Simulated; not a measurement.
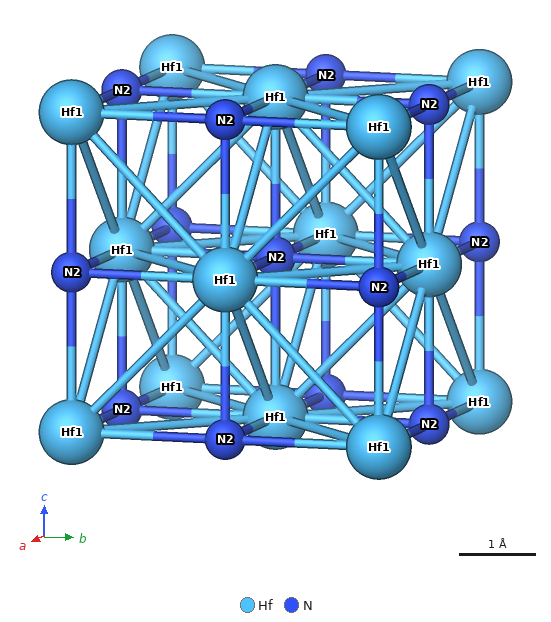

*The structure as given in the input (ball-and-stick view of the cell 4 times as large as that of the calculation, set on its symmetry axes, seen slightly off an axis; atoms are numbered from 1 in the order of the input). An atom can appear more than once, as a periodic image.*

## HfN: geometry relaxation (part 1 of 2)

HfN (Fm-3m, 2 atoms in the cell), computed with DFT, LDA, paw_fr, spin-orbit coupling.

The structure was built on a prototype by a generator; it need not be a known phase. The run did not end well. Figures and captions count atoms from 1; the log counts them from 0 in places.

**The input**
```yaml
crystal:
  lattice:
    - [0.0, 2.15443469, 2.15443469]
    - [2.15443469, 0.0, 2.15443469]
    - [2.15443469, 2.15443469, 0.0]
  atoms:
    - { symbol: Hf, position: [0.0, 0.0, 0.0] }
    - { symbol: "N", position: [0.5, 0.5, 0.5] }
kpoints:
  mp_grid: { grid: [17, 17, 17] }
scf:
  occupations: { method: fermi_dirac, width: 0.08 }
  algorithm: direct_min
hamiltonian:
  xc: lda
  pseudopotentials: { kind: paw_fr }
output:
  forces: true
  stress: true
  write_density: true
  write_potential: true
  elf: true
  volumetric_format: npy
relax:
  f_tol: 0.005
  max_steps: 40
  cell: {}
magnetization:
  noncollinear: true
  spin_orbit: true
basis:
  ecutwfc: "350 eV"
```

Launched with:
```bash
dft run input.yaml --threads 2 --pin off --max-ram 4096MiB --backend cpu --events-out ev --progress --plain --runs-dir out
```

**Log**
```
Warning: basis.ecutwfc = 350 eV is below the records' recommended 420 eV, and the density's cutoff is lower with it unless basis.ecutrho_ratio is high enough to keep the records' density cutoff: compare with a run at a higher cutoff
The last accepted step is kept in [file] (removed where the run ends without a failure and the disk answers)
Engine: dft, x86_64-unknown-linux-gnu
Pseudopotentials: kind: paw_fr
Pseudopotential: Hf, paw_fr, valence charge 26, recommended cutoff 420 eV (normal), Hf.paw#standard-fr
Pseudopotential: N, paw_fr, valence charge 5, recommended cutoff 420 eV (normal), N.paw#standard-fr
Functional definition: SPW92
  exchange = slater_x
  correlation = pw_c
non-collinear run that drives no moment, with spin-orbit: no starting moment large enough to seed its density (crystal.atoms[].spin), no starting occupations that ask for one, no magnetisation constraint and no magnetic field, so the semilocal B_xc is pinned to zero
Crystal: 2 atoms, lattice volume = 20.000 Å³
Basis set: ecut = 350 eV, 307 PW (Γ)
Bands: 40, of which v1, the nominal top of the filled ones, is band 31 counted from 1 (30 counted from 0)
Symmetry: 48 space group operations + 48 with time reversal
Magnetic group: BNS 225.117 (UNI 1619), of the structure as read, at distance tolerance 2.7e-5 Å
k-points: 165 of 4913
Projection manifold: j_resolved (fully-relativistic pseudo-atomic orbitals)
Non-local potential: Hf, projectors of the file, l = 0: 3, l = 1: 4, l = 2: 4, l = 3: 6
Non-local potential: N, projectors of the file, l = 0: 2, l = 1: 4, l = 2: 2
PAW form: soft (Blöchl's): semilocal exchange-correlation on the pseudo side does not see the compensation charge
PAW frozen core: Hf, regenerated for the run's functional, and the local potential with it (the file was generated under x = pbe(κ = 0.804, μ = 0.2195149727645171), c = pbe(β = 0.06672455060314922))
PAW frozen core: N, regenerated for the run's functional, and the local potential with it (the file was generated under x = pbe(κ = 0.804, μ = 0.2195149727645171), c = pbe(β = 0.06672455060314922))
PAW one-centre angular grid: Hf, 590 points (default); XC on 64 Gauss nodes
PAW one-centre angular grid: N, 110 points (default); XC on 64 Gauss nodes
Initial density: superposition of atomic densities (chi_scale 0.1, normalization cell, long waves kept (reshape's long-wave potential 0.00 eV rms))
Initial wavefunctions: pseudopotential atomic-orbital guess
Functional: x = slater, c = lda
iter 1 solved again at ethr=1.30e-3 eV; its pass at ethr=1.00e-1 eV (dr2=4.02e-1 eV) is discarded
SCF iter   1: F=—  HF=-15872.201079 eV  |F-HF|=—  |Δ(HF+E_count)|=         —  Δρ=5.34e-2  dr2=3.96e-1  dr2_m=0.00e0 (ungated)  ethr=1.30e-3  |M|=0.00e0 ∫|m|=0.00e0 μB  |m|>n=0.0e0 m-floor=0.0e0 τ_xc=0.0e0  ⟨swp⟩=3.1  Hψ=36024  notcnv=0
preconditioner: auto → Kerker (q_TF=auto, 2.935 Å⁻¹)  [metal: Δε(μ)=0.004 eV  Ē_g=19.740 eV  σ=0.080 eV  W_gap=0.01  n_scr=14 (ndim 8)  ℏωp=44.7 eV  f_vac=0.000  D(μ)=0.58/eV (n_scr^D=0)]
spin=Noncollinear: Kerker preconditioning applied to the charge; magnetization (m_x, m_y, m_z) channels mix plain (no charge-response kernel on spin).
iter 2 solved again at ethr=6.47e-5 eV; its pass at ethr=1.28e-3 eV (dr2=2.01e-2 eV) is discarded
SCF iter   2: F=—  HF=-15872.117624 eV  |F-HF|=—  |Δ(HF+E_count)|=   8.35e-2  Δρ=1.19e-2  dr2=2.02e-2  dr2_m=0.00e0 (ungated)  ethr=6.47e-5  |M|=0.00e0 ∫|m|=0.00e0 μB  |m|>n=0.0e0 m-floor=0.0e0 τ_xc=0.0e0  ⟨swp⟩=2.3  Hψ=28272  notcnv=0  defer=6
SCF iter   3: F=—  HF=-15872.110600 eV  |F-HF|=—  |Δ(HF+E_count)|=   7.02e-3  Δρ=2.01e-3  dr2=6.24e-4  dr2_m=0.00e0 (ungated)  ethr=6.47e-5  |M|=0.00e0 ∫|m|=0.00e0 μB  |m|>n=0.0e0 m-floor=0.0e0 τ_xc=0.0e0  ⟨swp⟩=2.3  Hψ=13194  notcnv=0  defer=8
SCF iter   4: F=—  HF=-15872.110107 eV  |F-HF|=—  |Δ(HF+E_count)|=   4.93e-4  Δρ=5.51e-4  dr2=6.05e-5  dr2_m=0.00e0 (ungated)  ethr=2.01e-6  |M|=0.00e0 ∫|m|=0.00e0 μB  |m|>n=0.0e0 m-floor=0.0e0 τ_xc=0.0e0  ⟨swp⟩=3.0  Hψ=12736  notcnv=0
SCF iter   5: F=—  HF=-15872.110092 eV  |F-HF|=—  |Δ(HF+E_count)|=   1.50e-5  Δρ=5.17e-5  dr2=3.42e-7  dr2_m=0.00e0 (ungated)  ethr=1.95e-7  |M|=0.00e0 ∫|m|=0.00e0 μB  |m|>n=0.0e0 m-floor=0.0e0 τ_xc=0.0e0  ⟨swp⟩=2.4  Hψ=11966  notcnv=0
SCF iter   6: F=—  HF=-15872.110092 eV  |F-HF|=—  |Δ(HF+E_count)|=   2.46e-7  Δρ=2.74e-5  dr2=1.12e-7  dr2_m=0.00e0 (ungated)  ethr=1.10e-9  |M|=0.00e0 ∫|m|=0.00e0 μB  |m|>n=0.0e0 m-floor=0.0e0 τ_xc=0.0e0  ⟨swp⟩=4.0  Hψ=19914  notcnv=0
SCF iter   7: F=-15872.110092 eV  HF=-15872.110092 eV  |F-HF|=2.36e-8  |Δ(HF+E_count)|=   5.06e-8  Δρ=6.40e-6  dr2=8.82e-9  dr2_m=0.00e0 (ungated)  ethr=3.61e-10  |M|=0.00e0 ∫|m|=0.00e0 μB  |m|>n=0.0e0 m-floor=0.0e0 τ_xc=0.0e0  ⟨swp⟩=3.0  Hψ=14724  notcnv=0
SCF 1 converged in 7 iterations: F = -15872.110092 eV  dr2 = 8.82e-9
  Residual-converged pass: ⟨swp⟩=5.0  Hψ=25721  notcnv=0  max |occ|·‖R‖ = 9.4e-9 eV (tolerance 1.0e-8 eV)  dr2=9.34e-9  dr2_m=0.00e0 (ungated)  dr2_onsite=1.63e-8  max |Δocc| = 7.6e-9
  greatest PAW one-centre occupation: 0.997 electrons in one spin orbital (limit 2), on the Hf atom at site 0 (counted from 0), in its partial waves of l = 3
relax step   1: F+E_penalty+E_count = -15872.11009195 eV  Δ(F+E_penalty+E_count) = +0.000e0 eV  max|allowed force component| = 8.513e-30 eV/Å  Δτ_max = 0.0000 Å  P = +40.104 GPa  Ω = 20.000 Å³  (7 SCF iters, dr2 threshold 1.00e-7 eV, accepted)
Crystal: 2 atoms, lattice volume = 22.782 Å³
Basis set: ecut = 350 eV, 331 PW (Γ)
Projection manifold: j_resolved (fully-relativistic pseudo-atomic orbitals)
Initial density: handed on by an earlier stage of this run
Initial wavefunctions: those handed on with the density
iter 1 solved again at ethr=4.76e-4 eV; its pass at ethr=1.00e-1 eV (dr2=1.48e-1 eV) is discarded
SCF iter   1: F=—  HF=-15872.264954 eV  |F-HF|=—  |Δ(HF+E_count)|=         —  Δρ=2.42e-2  dr2=1.32e-1  dr2_m=0.00e0 (ungated)  ethr=4.76e-4  |M|=0.00e0 ∫|m|=0.00e0 μB  |m|>n=0.0e0 m-floor=0.0e0 τ_xc=0.0e0  ⟨swp⟩=4.6  Hψ=33046  notcnv=0
preconditioner: auto → Kerker (q_TF=auto, 2.872 Å⁻¹)  [metal: Δε(μ)=0.022 eV  Ē_g=19.163 eV  σ=0.080 eV  W_gap=0.07  n_scr=14 (ndim 8)  ℏωp=41.9 eV  f_vac=0.000  D(μ)=0.61/eV (n_scr^D=0)]
spin=Noncollinear: Kerker preconditioning applied to the charge; magnetization (m_x, m_y, m_z) channels mix plain (no charge-response kernel on spin).
SCF iter   2: F=—  HF=-15872.243723 eV  |F-HF|=—  |Δ(HF+E_count)|=   2.12e-2  Δρ=1.52e-2  dr2=4.50e-2  dr2_m=0.00e0 (ungated)  ethr=4.26e-4  |M|=0.00e0 ∫|m|=0.00e0 μB  |m|>n=0.0e0 m-floor=0.0e0 τ_xc=0.0e0  ⟨swp⟩=4.2  Hψ=16612  notcnv=0  defer=10
iter 3 solved again at ethr=1.11e-6 eV; its pass at ethr=1.45e-4 eV (dr2=3.44e-4 eV) is discarded
SCF iter   3: F=—  HF=-15872.231356 eV  |F-HF|=—  |Δ(HF+E_count)|=   1.24e-2  Δρ=1.56e-3  dr2=3.79e-4  dr2_m=0.00e0 (ungated)  ethr=1.11e-6  |M|=0.00e0 ∫|m|=0.00e0 μB  |m|>n=0.0e0 m-floor=0.0e0 τ_xc=0.0e0  ⟨swp⟩=3.5  Hψ=25828  notcnv=0
SCF iter   4: F=—  HF=-15872.230966 eV  |F-HF|=—  |Δ(HF+E_count)|=   3.90e-4  Δρ=3.19e-5  dr2=1.93e-7  dr2_m=0.00e0 (ungated)  ethr=1.11e-6  |M|=0.00e0 ∫|m|=0.00e0 μB  |m|>n=0.0e0 m-floor=0.0e0 τ_xc=0.0e0  ⟨swp⟩=2.1  Hψ=11850  notcnv=0
SCF iter   5: F=-15872.230966 eV  HF=-15872.230966 eV  |F-HF|=2.45e-8  |Δ(HF+E_count)|=   1.21e-7  Δρ=2.19e-6  dr2=3.45e-10  dr2_m=0.00e0 (ungated)  ethr=6.22e-10  |M|=0.00e0 ∫|m|=0.00e0 μB  |m|>n=0.0e0 m-floor=0.0e0 τ_xc=0.0e0  ⟨swp⟩=4.1  Hψ=19106  notcnv=0
SCF 2 converged in 5 iterations: F = -15872.230966 eV  dr2 = 3.45e-10
  Residual-converged pass: ⟨swp⟩=5.0  Hψ=26642  notcnv=0  max |occ|·‖R‖ = 9.8e-9 eV (tolerance 1.0e-8 eV)  dr2=3.42e-10  dr2_m=0.00e0 (ungated)  dr2_onsite=3.85e-8  max |Δocc| = 4.0e-10
relax step   2: F+E_penalty+E_count = -15872.23096598 eV  Δ(F+E_penalty+E_count) = -1.209e-1 eV  max|allowed force component| = 3.944e-30 eV/Å  Δτ_max = 0.0000 Å  P = -12.836 GPa  Ω = 22.782 Å³  energy of the carried Pulay correction = -7.453e-2 eV  (5 SCF iters, dr2 threshold 2.00e-7 eV, accepted)
Crystal: 2 atoms, lattice volume = 22.039 Å³
Projection manifold: j_resolved (fully-relativistic pseudo-atomic orbitals)
iter 1 solved again at ethr=2.17e-5 eV; its pass at ethr=1.00e-1 eV (dr2=6.73e-3 eV) is discarded
SCF iter   1: F=—  HF=-15872.285147 eV  |F-HF|=—  |Δ(HF+E_count)|=         —  Δρ=5.45e-3  dr2=6.17e-3  dr2_m=0.00e0 (ungated)  ethr=2.17e-5  |M|=0.00e0 ∫|m|=0.00e0 μB  |m|>n=0.0e0 m-floor=0.0e0 τ_xc=0.0e0  ⟨swp⟩=4.5  Hψ=34904  notcnv=0
preconditioner: auto → Kerker (q_TF=auto, 2.888 Å⁻¹)  [metal: Δε(μ)=0.048 eV  Ē_g=19.288 eV  σ=0.080 eV  W_gap=0.14  n_scr=14 (ndim 8)  ℏωp=42.6 eV  f_vac=0.000  D(μ)=0.61/eV (n_scr^D=0)]
spin=Noncollinear: Kerker preconditioning applied to the charge; magnetization (m_x, m_y, m_z) channels mix plain (no charge-response kernel on spin).
SCF iter   2: F=—  HF=-15872.283925 eV  |F-HF|=—  |Δ(HF+E_count)|=   1.22e-3  Δρ=2.77e-3  dr2=1.30e-3  dr2_m=0.00e0 (ungated)  ethr=1.99e-5  |M|=0.00e0 ∫|m|=0.00e0 μB  |m|>n=0.0e0 m-floor=0.0e0 τ_xc=0.0e0  ⟨swp⟩=3.7  Hψ=15992  notcnv=0
iter 3 solved again at ethr=2.14e-7 eV; its pass at ethr=4.18e-6 eV (dr2=6.64e-5 eV) is discarded
SCF iter   3: F=—  HF=-15872.283387 eV  |F-HF|=—  |Δ(HF+E_count)|=   5.38e-4  Δρ=6.00e-4  dr2=7.01e-5  dr2_m=0.00e0 (ungated)  ethr=2.14e-7  |M|=0.00e0 ∫|m|=0.00e0 μB  |m|>n=0.0e0 m-floor=0.0e0 τ_xc=0.0e0  ⟨swp⟩=2.6  Hψ=24232  notcnv=0
SCF iter   4: F=—  HF=-15872.283348 eV  |F-HF|=—  |Δ(HF+E_count)|=   3.87e-5  Δρ=9.58e-5  dr2=1.74e-6  dr2_m=0.00e0 (ungated)  ethr=2.14e-7  |M|=0.00e0 ∫|m|=0.00e0 μB  |m|>n=0.0e0 m-floor=0.0e0 τ_xc=0.0e0  ⟨swp⟩=2.5  Hψ=11990  notcnv=0  defer=2
SCF iter   5: F=-15872.283348 eV  HF=-15872.283348 eV  |F-HF|=1.69e-9  |Δ(HF+E_count)|=   7.07e-7  Δρ=2.10e-6  dr2=4.97e-10  dr2_m=0.00e0 (ungated)  ethr=5.61e-9  |M|=0.00e0 ∫|m|=0.00e0 μB  |m|>n=0.0e0 m-floor=0.0e0 τ_xc=0.0e0  ⟨swp⟩=2.6  Hψ=12070  notcnv=0
the search or the solves at the SCF's close seem to have found levels that the self-consistency loop had missed (the run counts 2). By its estimate they hold under 1e-12 electrons; where the run keeps them, the occupations were computed again with them
SCF 3 converged in 5 iterations: F = -15872.283348 eV  dr2 = 4.97e-10
  Residual-converged pass: ⟨swp⟩=5.4  Hψ=26364  notcnv=0  max |occ|·‖R‖ = 1.0e-8 eV (tolerance 1.0e-8 eV)  dr2=1.09e-9  dr2_m=0.00e0 (ungated)  dr2_onsite=8.48e-10  max |Δocc| = 2.3e-9
relax step   3: F+E_penalty+E_count = -15872.28334773 eV  Δ(F+E_penalty+E_count) = -5.238e-2 eV  max|allowed force component| = 1.026e-29 eV/Å  Δτ_max = 0.0000 Å  P = -1.326 GPa  Ω = 22.039 Å³  energy of the carried Pulay correction = -5.559e-2 eV  (5 SCF iters, dr2 threshold 2.00e-7 eV, accepted)
Crystal: 2 atoms, lattice volume = 21.957 Å³
Projection manifold: j_resolved (fully-relativistic pseudo-atomic orbitals)
iter 1 solved again at ethr=1.51e-6 eV; its pass at ethr=1.00e-1 eV (dr2=4.67e-4 eV) is discarded
SCF iter   1: F=—  HF=-15872.285846 eV  |F-HF|=—  |Δ(HF+E_count)|=         —  Δρ=6.38e-4  dr2=8.48e-5  dr2_m=0.00e0 (ungated)  ethr=1.51e-6  |M|=0.00e0 ∫|m|=0.00e0 μB  |m|>n=0.0e0 m-floor=0.0e0 τ_xc=0.0e0  ⟨swp⟩=4.3  Hψ=30298  notcnv=0
preconditioner: auto → Kerker (q_TF=auto, 2.890 Å⁻¹)  [metal: Δε(μ)=0.063 eV  Ē_g=19.298 eV  σ=0.080 eV  W_gap=0.19  n_scr=14 (ndim 8)  ℏωp=42.7 eV  f_vac=0.000  D(μ)=0.61/eV (n_scr^D=0)]
spin=Noncollinear: Kerker preconditioning applied to the charge; magnetization (m_x, m_y, m_z) channels mix plain (no charge-response kernel on spin).
SCF iter   2: F=—  HF=-15872.285830 eV  |F-HF|=—  |Δ(HF+E_count)|=   1.65e-5  Δρ=3.31e-4  dr2=1.89e-5  dr2_m=0.00e0 (ungated)  ethr=2.73e-7  |M|=0.00e0 ∫|m|=0.00e0 μB  |m|>n=0.0e0 m-floor=0.0e0 τ_xc=0.0e0  ⟨swp⟩=3.8  Hψ=14422  notcnv=0
iter 3 solved again at ethr=1.73e-9 eV; its pass at ethr=6.10e-8 eV (dr2=5.37e-7 eV) is discarded
SCF iter   3: F=—  HF=-15872.285823 eV  |F-HF|=—  |Δ(HF+E_count)|=   6.50e-6  Δρ=5.82e-5  dr2=6.12e-7  dr2_m=0.00e0 (ungated)  ethr=1.73e-9  |M|=0.00e0 ∫|m|=0.00e0 μB  |m|>n=0.0e0 m-floor=0.0e0 τ_xc=0.0e0  ⟨swp⟩=3.4  Hψ=24530  notcnv=0
SCF iter   4: F=-15872.285823 eV  HF=-15872.285823 eV  |F-HF|=3.18e-8  |Δ(HF+E_count)|=   4.32e-7  Δρ=1.21e-5  dr2=2.93e-8  dr2_m=0.00e0 (ungated)  ethr=1.73e-9  |M|=0.00e0 ∫|m|=0.00e0 μB  |m|>n=0.0e0 m-floor=0.0e0 τ_xc=0.0e0  ⟨swp⟩=3.0  Hψ=12476  notcnv=0
SCF 4 converged in 4 iterations: F = -15872.285823 eV  dr2 = 2.93e-8
  Residual-converged pass: ⟨swp⟩=5.1  Hψ=26261  notcnv=0  max |occ|·‖R‖ = 9.8e-9 eV (tolerance 1.0e-8 eV)  dr2=2.98e-8  dr2_m=0.00e0 (ungated)  dr2_onsite=9.15e-9  max |Δocc| = 2.1e-10
relax step   4: F+E_penalty+E_count = -15872.28582284 eV  Δ(F+E_penalty+E_count) = -2.475e-3 eV  max|allowed force component| = 7.428e-30 eV/Å  Δτ_max = 0.0000 Å  P = +0.051 GPa  Ω = 21.957 Å³  energy of the carried Pulay correction = -5.344e-2 eV  (4 SCF iters, dr2 threshold 2.00e-7 eV, accepted)
Crystal: 2 atoms, lattice volume = 21.960 Å³
Projection manifold: j_resolved (fully-relativistic pseudo-atomic orbitals)
iter 1 solved again at ethr=8.57e-9 eV; its pass at ethr=1.00e-1 eV (dr2=2.66e-6 eV) is discarded
SCF iter   1: F=—  HF=-15872.285745 eV  |F-HF|=—  |Δ(HF+E_count)|=         —  Δρ=3.50e-5  dr2=2.55e-7  dr2_m=0.00e0 (ungated)  ethr=8.57e-9  |M|=0.00e0 ∫|m|=0.00e0 μB  |m|>n=0.0e0 m-floor=0.0e0 τ_xc=0.0e0  ⟨swp⟩=4.3  Hψ=27114  notcnv=0
preconditioner: auto → Kerker (q_TF=auto, 2.890 Å⁻¹)  [metal: Δε(μ)=0.065 eV  Ē_g=19.297 eV  σ=0.080 eV  W_gap=0.20  n_scr=14 (ndim 8)  ℏωp=42.7 eV  f_vac=0.000  D(μ)=0.61/eV (n_scr^D=0)]
spin=Noncollinear: Kerker preconditioning applied to the charge; magnetization (m_x, m_y, m_z) channels mix plain (no charge-response kernel on spin).
SCF iter   2: F=—  HF=-15872.285744 eV  |F-HF|=—  |Δ(HF+E_count)|=   4.82e-8  Δρ=1.86e-5  dr2=5.74e-8  dr2_m=0.00e0 (ungated)  ethr=8.24e-10  |M|=0.00e0 ∫|m|=0.00e0 μB  |m|>n=0.0e0 m-floor=0.0e0 τ_xc=0.0e0  ⟨swp⟩=3.6  Hψ=15886  notcnv=0
iter 3 solved again at ethr=1.12e-11 eV; its pass at ethr=1.85e-10 eV (dr2=3.46e-9 eV) is discarded
SCF iter   3: F=—  HF=-15872.285744 eV  |F-HF|=—  |Δ(HF+E_count)|=   2.85e-8  Δρ=4.15e-6  dr2=3.62e-9  dr2_m=0.00e0 (ungated)  ethr=1.12e-11  |M|=0.00e0 ∫|m|=0.00e0 μB  |m|>n=0.0e0 m-floor=0.0e0 τ_xc=0.0e0  ⟨swp⟩=2.7  Hψ=24322  notcnv=0
SCF iter   4: F=-15872.285744 eV  HF=-15872.285744 eV  |F-HF|=9.82e-11  |Δ(HF+E_count)|=   1.66e-9  Δρ=6.38e-7  dr2=7.04e-11  dr2_m=0.00e0 (ungated)  ethr=1.12e-11  |M|=0.00e0 ∫|m|=0.00e0 μB  |m|>n=0.0e0 m-floor=0.0e0 τ_xc=0.0e0  ⟨swp⟩=2.0  Hψ=11824  notcnv=0
SCF 5 converged in 4 iterations: F = -15872.285744 eV  dr2 = 7.04e-11
  Residual-converged pass: ⟨swp⟩=4.1  Hψ=21969  notcnv=0  max |occ|·‖R‖ = 1.0e-8 eV (tolerance 1.0e-8 eV)  dr2=8.47e-11  dr2_m=0.00e0 (ungated)  dr2_onsite=5.39e-11  max |Δocc| = 1.3e-12
relax step   5: F+E_penalty+E_count = -15872.28574444 eV  Δ(F+E_penalty+E_count) = +7.840e-5 eV  max|allowed force component| = 1.972e-30 eV/Å  Δτ_max = 0.0000 Å  P = -0.002 GPa  Ω = 21.960 Å³  energy of the carried Pulay correction = -5.352e-2 eV  (4 SCF iters, dr2 threshold 6.43e-9 eV, accepted)
Projection manifold: j_resolved (fully-relativistic pseudo-atomic orbitals)
Initial wavefunctions: pseudopotential atomic-orbital guess (no wavefunctions were taken with the density)
iter 1 solved again at ethr=3.79e-6 eV; its pass at ethr=1.00e-1 eV (dr2=1.17e-3 eV) is discarded
```

Time and hardware: a run of the calculation behind this (2 atoms in its input) was stopped at its time limit after 2 min of wall time on 2 threads of Arm Neoverse V2, with a peak memory of 1.1 GiB. The host was shared, so the time is rough. The program was a development build.
